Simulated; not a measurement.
**YSb (NiAs type): independent-particle optics**

How does YSb (NiAs type) absorb light if electrons and holes don't interact? The runs, in order: optics with PBE on 6×6×4; optics with r2SCAN on 6×6×4.

Method: plane waves, PAW; no local fields, no excitons.

3 further runs of the same task are left out: 3 that didn't finish.

## 1. The starting structure

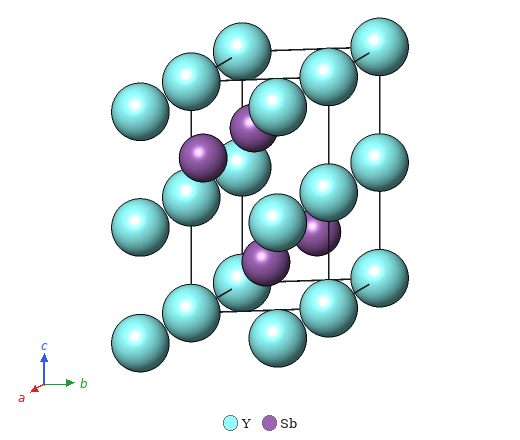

Start, viewed slightly off an axis; yttrium light teal, antimony purple. 2×1×1 cells are drawn. Atoms on the faces are drawn again on the opposite ones.

Coordinates:

```
CELL_PARAMETERS angstrom
4.36638 0.00000 0.00000
-2.18319 3.78139 0.00000
0.00000 0.00000 7.47339
ATOMIC_POSITIONS crystal
Y 0.00000 0.00000 0.00000
Y 0.00000 0.00000 0.50000
Sb 0.33333 0.66667 0.25000
Sb 0.66667 0.33333 0.75000
```

Cell and atoms come from an earlier r2SCAN relaxation. No run includes spin-orbit coupling, which matters for Sb.

## 2. Optics, PBE

input.yaml

```yaml
crystal:
  lattice:
    - [4.3663761386, 0.0, 0.0]
    - [-2.1831880693, 3.7813926585, 0.0]
    - [0.0, 0.0, 7.4733917542]
  atoms:
    - { symbol: "Y", position: [0.0, 0.0, 0.0] }
    - { symbol: "Y", position: [0.0, 0.0, 0.5] }
    - { symbol: Sb, position: [0.3333333333, 0.6666666667, 0.25] }
    - { symbol: Sb, position: [0.6666666667, 0.3333333333, 0.75] }
kpoints:
  mp_grid: { grid: [6, 6, 4] }
hamiltonian:
  xc: pbe
scf:
  occupations: { method: fermi_dirac, width: 0.02 }
output:
  optics:
    e_range: [0, 12]
    de: 0.05
    sigma: 0.1
    bands: { spectra_wanted_up_to: 12 }
```

On the command line:

```console
$ dft run input.yaml --threads 4 --pin off --max-ram 3686MiB --backend cpu --events-out ev --progress --plain --runs-dir out
```

Standard output:

```text
Warning: RAYON_NUM_THREADS=4 ignored (pool sized by the plan → 4); use --threads N
Engine: dft, x86_64-unknown-linux-gnu
Pseudopotentials: kind: paw
Pseudopotential: Y, paw, valence charge 11, recommended cutoff 420 eV (normal), Y.paw
Pseudopotential: Sb, paw, valence charge 15, recommended cutoff 420 eV (normal), Sb.paw
Functional definition: PBE
  parameter kappa = 0.804
  parameter beta = 0.06672455060314922
  exchange = pbe_x(kappa = kappa, mu = beta*pi^2/3)
  correlation = pbe_c(beta = beta)
Crystal: 4 atoms, lattice volume = 123.393 Å³
Basis set: ecut = 420 eV, 2419 PW (Γ)
Bands: 32, of which v1, the nominal top of the filled ones, is band 26 counted from 1 (25 counted from 0)
Symmetry: 24 space group operations
Space group: P63/mmc (ITA 194), of the structure as read, at distance tolerance 5.0e-5 Å
k-points: 21 of 144
Non-local potential: Y, projectors of the file, l = 0: 3, l = 1: 2, l = 2: 2, l = 3: 1
Non-local potential: Sb, projectors of the file, l = 0: 2, l = 1: 2, l = 2: 2, l = 3: 2
PAW form: soft (Blöchl's): semilocal exchange-correlation on the pseudo side does not see the compensation charge
PAW one-centre angular grid: Y, 590 points (default); XC on 64 Gauss nodes
PAW one-centre angular grid: Sb, 590 points (default); XC on 64 Gauss nodes
Initial density: superposition of atomic densities (neutral atoms: chi_scale 0, normalization atom), corrected by the library's trained network
Initial wavefunctions: pseudopotential atomic-orbital guess
Functional: x = pbe(κ = 0.804, μ = 0.2195149727645171), c = pbe(β = 0.06672455060314922)
SCF iter   1: F=—  HF=-20670.739446 eV  |F-HF|=—  |Δ(HF+E_count)|=         —  Δρ=1.20e-3  dr2=2.07e-3  ethr=1.77e-3  ⟨swp⟩=6.5  Hψ=3006  notcnv=0
preconditioner: auto → Kerker (q_TF=auto, 2.362 Å⁻¹)  [metal: Δε(μ)=0.035 eV  Ē_g=5.799 eV  σ=0.020 eV  W_gap=0.36  n_scr=22 (ndim 8)  ℏωp=13.4 eV  f_vac=0.000  D(μ)=2.22/eV (n_scr^D=10)]
SCF iter   2: F=—  HF=-20670.740196 eV  |F-HF|=—  |Δ(HF+E_count)|=   7.49e-4  Δρ=6.89e-4  dr2=4.76e-4  ethr=3.98e-6  ⟨swp⟩=2.4  Hψ=1429  notcnv=0  defer=19
SCF iter   3: F=—  HF=-20670.740556 eV  |F-HF|=—  |Δ(HF+E_count)|=   3.61e-4  Δρ=2.38e-4  dr2=8.26e-5  ethr=9.15e-7  ⟨swp⟩=2.0  Hψ=799  notcnv=0  defer=19
SCF iter   4: F=—  HF=-20670.740594 eV  |F-HF|=—  |Δ(HF+E_count)|=   3.79e-5  Δρ=5.54e-5  dr2=7.73e-6  ethr=1.59e-7  ⟨swp⟩=2.0  Hψ=812  notcnv=0  defer=19
SCF iter   5: F=—  HF=-20670.740596 eV  |F-HF|=—  |Δ(HF+E_count)|=   1.93e-6  Δρ=2.00e-5  dr2=7.26e-7  ethr=1.49e-8  ⟨swp⟩=2.0  Hψ=800  notcnv=0  defer=19
SCF iter   6: F=—  HF=-20670.740598 eV  |F-HF|=—  |Δ(HF+E_count)|=   1.71e-6  Δρ=4.61e-6  dr2=4.27e-8  ethr=1.40e-9  ⟨swp⟩=2.0  Hψ=812  notcnv=0  defer=19
SCF iter   7: F=—  HF=-20670.740598 eV  |F-HF|=—  |Δ(HF+E_count)|=   8.23e-9  Δρ=1.22e-6  dr2=3.34e-9  ethr=8.21e-11  ⟨swp⟩=2.0  Hψ=812  notcnv=0  defer=19
SCF iter   8: F=—  HF=-20670.740598 eV  |F-HF|=—  |Δ(HF+E_count)|=  5.97e-10  Δρ=2.44e-7  dr2=1.38e-10  ethr=6.43e-12  ⟨swp⟩=3.0  Hψ=1078  notcnv=0  defer=19
SCF iter   9: F=—  HF=-20670.740598 eV  |F-HF|=—  |Δ(HF+E_count)|=  1.82e-11  Δρ=7.36e-8  dr2=1.25e-11  ethr=1.00e-12  ⟨swp⟩=2.0  Hψ=1017  notcnv=0  defer=19
SCF iter  10: F=-20670.740598 eV  HF=-20670.740598 eV  |F-HF|=3.64e-12  |Δ(HF+E_count)|=  3.64e-12  Δρ=2.00e-8  dr2=8.68e-13  ethr=1.00e-12  ⟨swp⟩=5.9  Hψ=1632  notcnv=0
SCF 1 converged in 10 iterations: F = -20670.740598 eV  dr2 = 8.68e-13
NSCF: frozen V_eff on 21 k-points
Optics k sum: 0 of 21 k-points
[...]
output.optics: what the bands over the 61 summed would add to eps1, eps2 and the energy-loss function is held between a lower and an upper bound (8 Lanczos steps). eps1, eps2 and their loss function (loss_summed_bands) are given on every row as the summed bands alone make them. Along an axis, on a row where the two bounds hold the loss function to about 1 % of the greater of itself and 0.5 % of |1/eps|, its cell (loss_completed) is given, with the completed eps1 and eps2 that it is formed of (a cell that is left empty reads nan in the table and null in the record). The two bounds hold it so along every axis on all 240 rows up to 12.000 eV. The run works to bound the rows up to 12.000 eV and no higher ones: a peak of the loss function over that energy may be left empty with no warning. To have the run work for it, set output.optics.bands.spectra_wanted_up_to to a higher energy. perfect_screening_sum, loss_f_sum_n_eff and, beside carriers, perfect_screening_limit are those of loss_summed_bands: over the bounded function the two sums would run over rows that are not all bounded, and lack what the bands left out lay past the top of the energy grid. Bounded is said of the bands left out alone, which are those that the basis at basis.ecutwfc holds: it says nothing of that cutoff, of the k-point mesh, of what the sum inside its cells errs by (eps2_relative_error), of the factors of all_electron_strengths, nor of how far the SCF is converged. The bands left out are taken at the k-points, and what their mean over the points' cells stands off that by is in neither bound: the run's estimate of it, which the test of a row counts in, is 0.06 % of |eps| at the most among the values given; where the mean stood off by over 0.5 % the points' spread read 0.1 to 3 times that
SCF converged after 10 iterations
Free energy (F): -20670.740598 eV
Harris-Foulkes:  -20670.740598 eV  (|F-HF|=3.64e-12)
Internal energy: -20670.737837 eV  (E = F + TS)
E sigma→0 (E₀):  -20670.739218 eV
Entropy (-TS):   -0.002760 eV (-0.690 meV/atom)
Fermi energy:    9.484148 eV
--- Per-component energies (eV) ---
  E_band       = -568.976330
  E_kinetic    = 1025.209919
  E_local      = -4548.147422  (includes V_loc(G=0)·N_el)
  E_nonlocal   = 825.850783
  E_hartree    = 1911.159302
  E_xc         = -624.749803
  E_vxc        = -592.445827  (∫ρ·V_xc dr)
  E_paw        = -14804.823475  (= ΣΔE_a)
  E_vpaw       = -1101.762374  (= ΣTr[D̂ρ^β])
  E_aug_tail   = 0.000003  (compensation charges beyond the density's cutoff)
  E_ewald      = -4455.237144
  E_smearing   = -0.002760  (= −TS)
  E_closure    = 0.000000  (closes the sum)
  Σ components = -20670.740598   (vs F -20670.740598, Δ=0.00e0)
--- Band table (eV; the first three rows and the last of 21) ---
  k-point 0: bands = ["-33.4437", "-33.4304", "-18.4269", "-18.4269", "-18.4262", "-18.4262", "-18.4081", "-18.4081", "-18.4079", "-18.4069", "-18.4054", "-18.4054", "-13.5215", "-13.4218", "-13.4218", "-13.3981", "-13.3981", "-13.2969", "-0.1658", "1.0908", "5.4068", "7.9724", "7.9724", "9.4080", "9.9234", "10.3119", "10.3119", "10.8030", "10.8030", "10.9193", "10.9193", "12.6905"]
  k-point 1: bands = ["-33.4417", "-33.4323", "-18.4269", "-18.4269", "-18.4264", "-18.4264", "-18.4078", "-18.4076", "-18.4076", "-18.4071", "-18.4057", "-18.4057", "-13.4894", "-13.4183", "-13.4183", "-13.4015", "-13.4015", "-13.3306", "-0.0222", "0.8452", "5.8909", "8.1490", "8.1490", "8.4886", "9.4887", "9.4887", "10.3429", "10.9554", "10.9554", "11.6155", "11.6155", "12.4182"]
  k-point 2: bands = ["-33.4370", "-33.4370", "-18.4267", "-18.4267", "-18.4267", "-18.4267", "-18.4074", "-18.4074", "-18.4066", "-18.4066", "-18.4066", "-18.4066", "-13.4108", "-13.4108", "-13.4099", "-13.4099", "-13.4099", "-13.4099", "0.3658", "0.3658", "7.0654", "7.0654", "8.6676", "8.6676", "8.6676", "8.6676", "11.2318", "11.2318", "11.3635", "11.3635", "11.3635", "11.3635"]
  k-point 20: bands = ["-33.4337", "-33.4337", "-18.4293", "-18.4293", "-18.4269", "-18.4269", "-18.4046", "-18.4046", "-18.4039", "-18.4039", "-18.4028", "-18.4028", "-13.4626", "-13.4626", "-13.4600", "-13.4600", "-13.3859", "-13.3859", "1.1517", "1.1517", "6.6913", "6.6913", "7.0047", "7.0047", "7.8116", "7.8116", "10.9591", "10.9591", "11.8556", "11.8556", "12.9768", "12.9768"]
```

Run time: 1.9 min. Hardware: 4 threads of Intel Xeon at 2.70GHz, shared host; peak memory 1.2 GiB.

optics.tsv begins:

```
# eps2_relative_error = 0.0018
# drude_weight_relative_error = 0.0365
# drude_damping_ev = 0e0
# drude_plasma_energy_squared_ev2(xx yy zz xy xz yz) = 5.130006 5.130006 2.768263 0.000000 -0.000000 0.000000
# drude_plasma_energy_ev(xx yy zz) = 2.264952 2.264952 1.663810
# f_sum_n_eff(xx yy zz) = 32.362657 32.362657 32.392420 of n_electrons = 52.000000
# n_bands = 61
# n_bands_set_by = photon_energy
# valid_up_to_ev = 17.085469
```

The dielectric function from optics.tsv (yy equals xx), one row in 8 (narrow peaks fall between the rows):

```csv
E (eV),ε₂ xx,ε₂ zz,ε₁ xx,ε₁ zz
0.05,2.20,0.09,-2018.30,-1076.60
0.45,13.23,19.20,4.80,5.15
0.85,20.29,9.06,5.77,11.12
1.25,11.46,7.90,5.57,13.65
1.65,10.96,10.34,8.79,14.95
2.05,13.03,12.45,7.53,15.78
2.45,12.44,22.06,2.84,14.51
2.85,8.59,18.21,3.05,1.83
3.25,8.49,13.41,4.09,-0.59
3.65,8.33,11.19,4.31,1.18
4.05,9.32,11.77,4.03,0.64
4.45,10.43,11.76,3.17,-2.20
4.85,12.77,8.03,2.84,-2.00
5.25,12.37,9.63,-2.63,-1.27
5.65,7.88,6.81,-5.53,-4.64
6.05,6.86,6.06,-3.96,-3.55
6.45,4.62,3.84,-4.17,-2.61
6.85,3.51,4.22,-3.02,-4.05
7.25,2.98,2.98,-3.12,-2.53
7.65,2.03,2.53,-2.31,-2.46
8.05,1.91,2.38,-1.75,-2.40
8.45,2.30,1.69,-1.16,-1.68
8.85,2.17,1.96,-1.47,-1.55
9.25,1.80,1.59,-1.49,-1.40
9.65,1.52,1.48,-1.44,-1.24
10.05,1.28,1.66,-1.36,-1.22
10.45,0.99,1.18,-1.11,-1.21
10.85,0.92,1.21,-0.94,-1.25
11.25,0.89,0.75,-0.85,-1.07
11.65,0.72,0.65,-0.84,-0.92
```

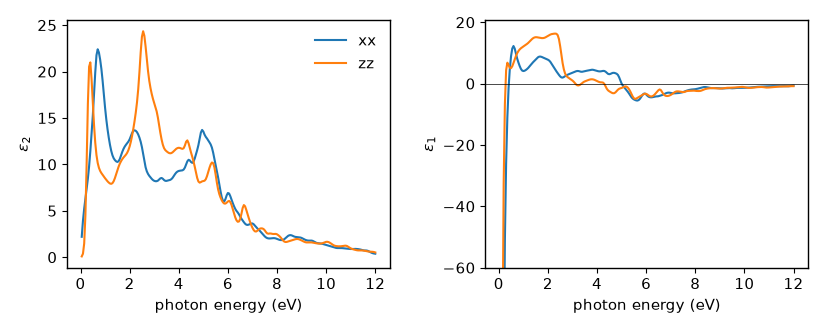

Imaginary (left) and real part (right) of the dielectric function. The free carriers drive ε₁ far below the frame at low energy.

Tallest peaks of ε₂ (mean of the periodic axes): 18.3 at 0.70 eV, 15.8 at 2.50 eV, 11.9 at 4.95 eV.

(Part 1 of 2 ends here.)
